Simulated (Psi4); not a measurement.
**r2SCAN/6-31G(d) (spherical functions) run of SiPH5O2 (SMILES O[SiH2]OP)**

What is the vertical ionisation energy of SiPH5O2 at r2SCAN/6-31G* (spherical functions)? 

The calculation is run with Psi4 1.11.

1 further run of the same task is left out (set aside as unsound or not needed).

### 1 The molecule

SiPH5O2 has 9 atoms, charge 0, and is taken as a singlet. SMILES: `O[SiH2]OP`. The coordinates come from a PBE0-D4/def2-TZVP relaxation. This is one conformer, not always the lowest.

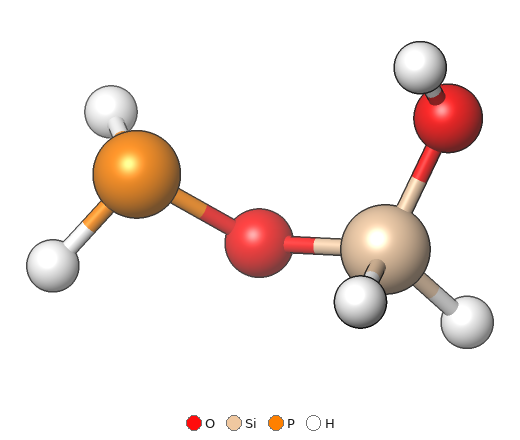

Viewed from a chosen angle; oxygen red, silicon light orange, phosphorus orange, hydrogen white.

### 2 Energy and forces at r2SCAN/6-31G(d) (spherical functions)

The input, input.inp:

```
memory 2.2 GB

molecule m {
  0 1
  O
  Si 1 1.637187
  O 2 1.647601 1 112.63239
  P 3 1.646087 2 125.81202 1 -64.77696
  H 1 0.958039 2 118.15097 3 82.24499
  H 2 1.486075 1 109.79207 5 -38.67617
  H 2 1.473489 6 113.28507 3 -117.13562
  H 4 1.423741 3 98.68026 2 -134.00822
  H 4 1.423658 8 92.17492 3 99.1196
  symmetry c1
  no_reorient
  no_com
}

set {
  basis                6-31G*
  reference            rks
  puream               true
  e_convergence        1e-09
  d_convergence        1e-08
  scf_type             pk
  dft_radial_points    99
  dft_spherical_points 590
}

E, wfn = gradient("r2scan", return_wfn=True)
oeprop(wfn, "WIBERG_LOWDIN_INDICES", "LOWDIN_CHARGES", "DIPOLE", title="R2SCAN")
print_variables()
```

Launch:

```sh
$ psi4 -i input.inp -o input.out -n 1
```

input.out:

```text
Psi4 1.11 release

gradient() will perform analytic gradient computation.

   => Loading Basis Set <=

    Name: 6-31G*
    Role: ORBITAL
    Keyword: BASIS

         ---------------------------------------------------------
                                   SCF
                              RKS Reference
                        1 Threads,   2098 MiB Core
         ---------------------------------------------------------

  ==> Geometry <==

    Molecular point group: c1
    Full point group: C1

    Geometry (in Angstrom), charge = 0, multiplicity = 1:

       Center              X                  Y                   Z               Mass
    ------------   -----------------  -----------------  -----------------  -----------------
         O            0.415606042379     1.160465022628    -1.633029455993    15.994914619570
         SI           0.415606042379     1.160465022628     0.004157544007    27.976926534650
         O            0.415606042379    -0.360258875198     0.638182686870    15.994914619570
         P           -0.792000459048    -1.468162201849     0.483783308391    30.973761998420
         H           -0.421378503377     1.046481882007    -2.085028835793     1.007825032230
         H           -0.783951439946     1.878987190039     0.507353974006     1.007825032230
         H            1.684710078259     1.774325592687     0.432783231246     1.007825032230
         H           -0.863408034998    -1.898451928615     1.839065620021     1.007825032230
         H           -0.004246163125    -2.593932800688     0.111109417423     1.007825032230

  Running in c1 symmetry.

  Rotational constants: A =      0.37122  B =      0.08085  C =      0.07130 [cm^-1]
  Rotational constants: A =  11128.76737  B =   2423.90182  C =   2137.53049 [MHz]
  Nuclear repulsion =  233.152825446956626

  Charge       = 0
  Multiplicity = 1
  Electrons    = 50
  Nalpha       = 25
  Nbeta        = 25

  ==> Algorithm <==

  SCF Algorithm Type is PK.
  DIIS enabled.
  MOM disabled.
  Fractional occupation disabled.
  Guess Type is SAD.
  Energy threshold   = 1.00e-09
  Density threshold  = 1.00e-08
  Integral threshold = 1.00e-12

  ==> Primary Basis <==

  Basis Set: 6-31G*
    Blend: 6-31G*
    Number of shells: 38
    Number of basis functions: 74
    Number of Cartesian functions: 78
    Spherical Harmonics?: true
    Max angular momentum: 2

  ==> DFT Potential <==

   => LibXC <=

    Version 7.1.2

   => Composite Functional: R2SCAN <=

    r2SCAN Meta-GGA XC Functional  (0.1021/acs.jpclett.0c02405)

    Deriv               =              1
    GGA                 =           TRUE
    Meta                =           TRUE

    Exchange Hybrid     =          FALSE
    MP2 Hybrid          =          FALSE

   => Exchange Functionals <=

    1.0000   XC_MGGA_X_R2SCAN

   => Correlation Functionals <=

    1.0000   XC_MGGA_C_R2SCAN

   => LibXC Density Thresholds  <==

    XC_MGGA_C_R2SCAN:  1.00E-15
    XC_MGGA_X_R2SCAN:  1.00E-11

   => Molecular Quadrature <=

    Radial Scheme          =       TREUTLER
    Pruning Scheme         =           NONE
    Nuclear Scheme         =       TREUTLER

    Blocking Scheme        =         OCTREE
    BS radius alpha        =              1
    Pruning alpha          =              1
    Radial Points          =             99
    Spherical Points       =            590
    Total Points           =         499393
    Total Blocks           =           3520
    Max Points             =            256
    Max Functions          =             72
    Weights Tolerance      =       1.00E-15

  ==> Integral Setup <==

  Using in-core PK algorithm.
   Calculation information:
      Number of atoms:                   9
      Number of AO shells:              38
      Number of primitives:            104
      Number of atomic orbitals:        78
      Number of basis functions:        74

      Integral cutoff                 1.00e-12
      Number of threads:                 1

  Performing in-core PK
  Using 7703400 doubles for integral storage.
  We computed 243319 shell quartets total.
  Whereas there are 274911 unique shell quartets.

  ==> DiskJK: Disk-Based J/K Matrices <==

    J tasked:                  Yes
    K tasked:                   No
    wK tasked:                  No
    Memory [MiB]:              228
    Schwarz Cutoff:          1E-12

  Cached 50.0% of DFT collocation blocks in 1.058 [GiB].

  Minimum eigenvalue in the overlap matrix is 1.3935269464E-02.
  Reciprocal condition number of the overlap matrix is 3.3228910367E-03.
    Using symmetric orthogonalization.

  ==> Pre-Iterations <==

  SCF Guess: Superposition of Atomic Densities via on-the-fly atomic UHF (no occupation information).

   -------------------------
    Irrep   Nso     Nmo
   -------------------------
     A         74      74
   -------------------------
    Total      74      74
   -------------------------

  ==> Iterations <==

                        Total Energy        Delta E     RMS |[F,P]|

   @RKS iter SAD:  -783.75686616588303   -7.83757e+02   0.00000e+00
   @RKS iter   1:  -783.89537635758404   -1.38510e-01   1.17004e-02 DIIS/ADIIS
   @RKS iter   2:  -783.00951388609792    8.85862e-01   2.24406e-02 DIIS/ADIIS
   @RKS iter   3:  -784.17953672383476   -1.17002e+00   2.06059e-03 DIIS/ADIIS
   @RKS iter   4:  -784.18410762188159   -4.57090e-03   1.74112e-03 DIIS/ADIIS
   @RKS iter   5:  -784.19034275142872   -6.23513e-03   3.27807e-04 DIIS/ADIIS
   @RKS iter   6:  -784.19062854856611   -2.85797e-04   5.25457e-05 DIIS
   @RKS iter   7:  -784.19063876173072   -1.02132e-05   1.07644e-05 DIIS
   @RKS iter   8:  -784.19063912893523   -3.67205e-07   1.95134e-06 DIIS
   @RKS iter   9:  -784.19063913931814   -1.03829e-08   2.66863e-07 DIIS
   @RKS iter  10:  -784.19063913958098   -2.62844e-10   7.36681e-08 DIIS
   @RKS iter  11:  -784.19063913960542   -2.44427e-11   1.26686e-08 DIIS
   @RKS iter  12:  -784.19063913960565   -2.27374e-13   1.91166e-09 DIIS
  Energy and wave function converged.

  ==> Post-Iterations <==

   Electrons on quadrature grid:
      Ntotal   =   50.0000003797 ; deviation = 3.797e-07

    Orbital Energies [Eh]
    ---------------------

    Doubly Occupied:

       1A    -76.794350     2A    -65.865751     3A    -18.981625
       4A    -18.975422     5A     -6.504083     6A     -5.239639
       7A     -4.651008     8A     -4.647146     9A     -4.642815
      10A     -3.582856    11A     -3.581332    12A     -3.579672
      13A     -0.987470    14A     -0.969323    15A     -0.615595
      16A     -0.528457    17A     -0.456451    18A     -0.416701
      19A     -0.398716    20A     -0.376989    21A     -0.338841
      22A     -0.315990    23A     -0.290906    24A     -0.278901
      25A     -0.227491

    Virtual:

      26A     -0.023884    27A      0.021245    28A      0.031946
      29A      0.075989    30A      0.095653    31A      0.118918
      32A      0.136897    33A      0.158095    34A      0.206426
      35A      0.249975    36A      0.289545    37A      0.314718
      38A      0.345732    39A      0.357683    40A      0.374852
      41A      0.391655    42A      0.556501    43A      0.578427
      44A      0.616541    45A      0.635484    46A      0.671267
      47A      0.696267    48A      0.705982    49A      0.767215
      50A      0.843022    51A      0.848805    52A      0.963138
      53A      0.983137    54A      1.047256    55A      1.052626
      56A      1.070520    57A      1.126265    58A      1.131174
      59A      1.155927    60A      1.184466    61A      1.212539
      62A      1.352078    63A      1.475019    64A      1.576635
      65A      1.729668    66A      1.791256    67A      1.843324
      68A      1.877758    69A      1.932613    70A      2.106592
      71A      2.432588    72A      2.539009    73A      2.585219
      74A      2.677852

    Final Occupation by Irrep:
              A
    DOCC [    25 ]
    NA   [    25 ]
    NB   [    25 ]

  @RKS Final Energy:  -784.19063913960565

   => Energetics <=

    Nuclear Repulsion Energy =            233.1528254469566264
    One-Electron Energy =               -1547.7480200482614237
    Two-Electron Energy =                 593.6361037148093374
    DFT Exchange-Correlation Energy =     -63.2315482531102546
    Empirical Dispersion Energy =           0.0000000000000000
    VV10 Nonlocal Energy =                  0.0000000000000000
    Total Energy =                       -784.1906391396056506

Computation Completed

Properties will be evaluated at   0.000000,   0.000000,   0.000000 [a0]

Properties computed using the SCF density matrix

 Multipole Moments:

 ------------------------------------------------------------------------------------
     Multipole            Electronic (a.u.)      Nuclear  (a.u.)        Total (a.u.)
 ------------------------------------------------------------------------------------

 L = 1.  Multiply by 2.5417464519 to convert [e a0] to [Debye]
 Dipole X            :         -0.9263866            0.3777569           -0.5486297
 Dipole Y            :         -1.7205421            1.5743996           -0.1461425
 Dipole Z            :         -0.3616610            0.3051237           -0.0565373
 Magnitude           :                                                    0.5705687

 ------------------------------------------------------------------------------------

	total time  =         51 seconds =       0.85 minutes

         ------------------------------------------------------------
                                   SCF GRAD
         ------------------------------------------------------------

  ==> Geometry <==

    Molecular point group: c1
    Full point group: C1

    Geometry (in Angstrom), charge = 0, multiplicity = 1:

       Center              X                  Y                   Z               Mass
    ------------   -----------------  -----------------  -----------------  -----------------
         O            0.415606042379     1.160465022628    -1.633029455993    15.994914619570
         SI           0.415606042379     1.160465022628     0.004157544007    27.976926534650
         O            0.415606042379    -0.360258875198     0.638182686870    15.994914619570
         P           -0.792000459048    -1.468162201849     0.483783308391    30.973761998420
         H           -0.421378503377     1.046481882007    -2.085028835793     1.007825032230
         H           -0.783951439946     1.878987190039     0.507353974006     1.007825032230
         H            1.684710078259     1.774325592687     0.432783231246     1.007825032230
         H           -0.863408034998    -1.898451928615     1.839065620021     1.007825032230
         H           -0.004246163125    -2.593932800688     0.111109417423     1.007825032230

  Nuclear repulsion =  233.152825446956626

  ==> Basis Set <==

  Basis Set: 6-31G*
    Blend: 6-31G*
    Number of shells: 38
    Number of basis functions: 74
    Number of Cartesian functions: 78
    Spherical Harmonics?: true
    Max angular momentum: 2

  ==> DirectJKGrad: Integral-Direct SCF Gradients <==

    Gradient:                    1
    J tasked:                  Yes
    K tasked:                   No
    wK tasked:                  No
    Integrals threads:           1
    Schwarz Cutoff:          1E-12

  ==> DFT Potential <==

   => LibXC <=

    Version 7.1.2

   => Composite Functional: R2SCAN <=

    r2SCAN Meta-GGA XC Functional  (0.1021/acs.jpclett.0c02405)

    Deriv               =              1
    GGA                 =           TRUE
    Meta                =           TRUE

    Exchange Hybrid     =          FALSE
    MP2 Hybrid          =          FALSE

   => Exchange Functionals <=

    1.0000   XC_MGGA_X_R2SCAN

   => Correlation Functionals <=

    1.0000   XC_MGGA_C_R2SCAN

   => LibXC Density Thresholds  <==

    XC_MGGA_C_R2SCAN:  1.00E-15
    XC_MGGA_X_R2SCAN:  1.00E-11

   => Molecular Quadrature <=

    Radial Scheme          =       TREUTLER
    Pruning Scheme         =           NONE
    Nuclear Scheme         =       TREUTLER

    Blocking Scheme        =         OCTREE
    BS radius alpha        =              1
    Pruning alpha          =              1
    Radial Points          =             99
    Spherical Points       =            590
    Total Points           =         499393
    Total Blocks           =           3520
    Max Points             =            256
    Max Functions          =             72
    Weights Tolerance      =       1.00E-15

  -Total Gradient:
     Atom            X                  Y                   Z
    ------   -----------------  -----------------  -----------------
       1       -0.008179272158    -0.001409783697     0.007140105898
       2        0.001310042474    -0.007708111812    -0.003756271373
       3       -0.011404323278     0.000660717493    -0.006794729274
       4        0.011049352468     0.006507880680     0.003159160826
       5        0.007279058406     0.001067422979     0.003363565507
       6        0.001111120006    -0.001429204975    -0.001258293126
       7       -0.000507817975    -0.000285423535    -0.000282467703
       8        0.000136578296     0.001044509810    -0.001568275839
       9       -0.000652380202     0.001812503466     0.000192187072

	total time  =         12 seconds =       0.20 minutes

Properties will be evaluated at   0.000000,   0.000000,   0.000000 [a0]

Properties computed using the R2SCAN density matrix

 Multipole Moments:

 ------------------------------------------------------------------------------------
     Multipole            Electronic (a.u.)      Nuclear  (a.u.)        Total (a.u.)
 ------------------------------------------------------------------------------------

 L = 1.  Multiply by 2.5417464519 to convert [e a0] to [Debye]
 Dipole X            :         -0.9263866            0.3777569           -0.5486297
 Dipole Y            :         -1.7205421            1.5743996           -0.1461425
 Dipole Z            :         -0.3616610            0.3051237           -0.0565373
 Magnitude           :                                                    0.5705687

 ------------------------------------------------------------------------------------
  Lowdin Charges: (a.u.)
   Center  Symbol    Alpha    Beta     Spin     Total
       1     O     4.26486  4.26486  0.00000 -0.52972
       2    SI     6.72934  6.72934  0.00000  0.54131
       3     O     4.25921  4.25921  0.00000 -0.51842
       4     P     7.36975  7.36975  0.00000  0.26050
       5     H     0.32760  0.32760  0.00000  0.34480
       6     H     0.53748  0.53748  0.00000 -0.07495
       7     H     0.52533  0.52533  0.00000 -0.05067
       8     H     0.49334  0.49334  0.00000  0.01332
       9     H     0.49309  0.49309  0.00000  0.01382

  Total alpha = 25.00000, Total beta = 25.00000, Total charge = -0.00000

  Wiberg Bond Indices using Orthogonal Lowdin Orbitals:

  Irrep: 1 Size: 9 x 9

                 1                   2                   3                   4                   5

    1     0.00000000000000     1.28207873770929     0.04884003474539     0.01613785133604     0.85803108697362
    2     1.28207873770929     0.00000000000000     1.17220189419734     0.12848399111714     0.02985130576831
    3     0.04884003474539     1.17220189419734     0.00000000000000     1.16190537414408     0.00071609885543
    4     0.01613785133604     0.12848399111714     1.16190537414408     0.00000000000000     0.00074277715093
    5     0.85803108697362     0.02985130576831     0.00071609885543     0.00074277715093     0.00000000000000
    6     0.03182619493592     0.92211500303167     0.02965581878054     0.00817949437304     0.00165964785474
    7     0.01983377013048     0.93904807365042     0.01918516371877     0.01120051073724     0.00833436975730
    8     0.00081110235885     0.00654327128267     0.03495064898090     0.97355217112717     0.00005128078382
    9     0.00019262820295     0.00738653606210     0.03487085787653     0.97308468559837     0.00005206444665

                 6                   7                   8                   9

    1     0.03182619493592     0.01983377013048     0.00081110235885     0.00019262820295
    2     0.92211500303167     0.93904807365042     0.00654327128267     0.00738653606210
    3     0.02965581878054     0.01918516371877     0.03495064898090     0.03487085787653
    4     0.00817949437304     0.01120051073724     0.97355217112717     0.97308468559837
    5     0.00165964785474     0.00833436975730     0.00005128078382     0.00005206444665
    6     0.00000000000000     0.01281105962874     0.00007634441848     0.00008430155829
    7     0.01281105962874     0.00000000000000     0.00008457944446     0.00020117358107
    8     0.00007634441848     0.00008457944446     0.00000000000000     0.00466192189563
    9     0.00008430155829     0.00020117358107     0.00466192189563     0.00000000000000

  Atomic Valences:

 #  #
 Irrep: 1
      1:    2.257751406392535
      2:    4.487708812818939
      3:    2.502325891298990
      4:    3.273286855584006
      5:    0.899438631590811
      6:    1.006407864581417
      7:    1.010698700648502
      8:    1.020731320291984
      9:    1.020534169221601

  Variable Map:
  ----------------------------------------------------------------------------
  "CURRENT ENERGY"              =>    -784.190639139606
  "CURRENT REFERENCE ENERGY"    =>    -784.190639139606
  "DD SOLVATION ENERGY"         =>       0.000000000000
  "DFT FUNCTIONAL TOTAL ENERGY" =>    -784.190639139606
  "DFT TOTAL ENERGY"            =>    -784.190639139606
  "DFT VV10 ENERGY"             =>       0.000000000000
  "DFT XC ENERGY"               =>     -63.231548253110
  "GRID ELECTRONS ALPHA"        =>      25.000000189828
  "GRID ELECTRONS BETA"         =>      25.000000189828
  "GRID ELECTRONS TOTAL"        =>      50.000000379656
  "NUCLEAR REPULSION ENERGY"    =>     233.152825446957
  "ONE-ELECTRON ENERGY"         =>   -1547.748020048261
  "PCM POLARIZATION ENERGY"     =>       0.000000000000
  "PE ENERGY"                   =>       0.000000000000
  "SCF ITERATION ENERGY"        =>    -784.190639139606
  "SCF ITERATIONS"              =>      12.000000000000
  "SCF TOTAL ENERGY"            =>    -784.190639139606
  "TWO-ELECTRON ENERGY"         =>     593.636103714809
  "XC GRID RADIAL POINTS"       =>      99.000000000000
  "XC GRID SPHERICAL POINTS"    =>     590.000000000000
  "XC GRID TOTAL POINTS"        =>  499393.000000000000

  Array Variable Map:
  ----------------------------------------------------------------------------
  "CURRENT DIPOLE"              =>      -0.548629705207 ... -0.056537301571 1 by 3
  "CURRENT GRADIENT"            =>      -0.008179272158 ... 0.000192187072 9 by 3
  "DFT TOTAL GRADIENT"          =>      -0.008179272158 ... 0.000192187072 9 by 3
  "R2SCAN DIPOLE"               =>      -0.548629705207 ... -0.056537301571 1 by 3
  "SCF DIPOLE"                  =>      -0.548629705207 ... -0.056537301571 1 by 3
  "SCF TOTAL ENERGIES"          =>    -783.756866165883 ... -784.190639139606 1 by 13
  "SCF TOTAL GRADIENT"          =>      -0.008179272158 ... 0.000192187072 9 by 3

    Psi4 run time: 0:01:02.68
```

Wall time 65 s (1 thread of Intel Xeon Platinum 8259CL at 2.50GHz (Skylake/Cascade Lake), shared host); peak memory 1.4 GiB.

(Continued in part 2 of 2.)
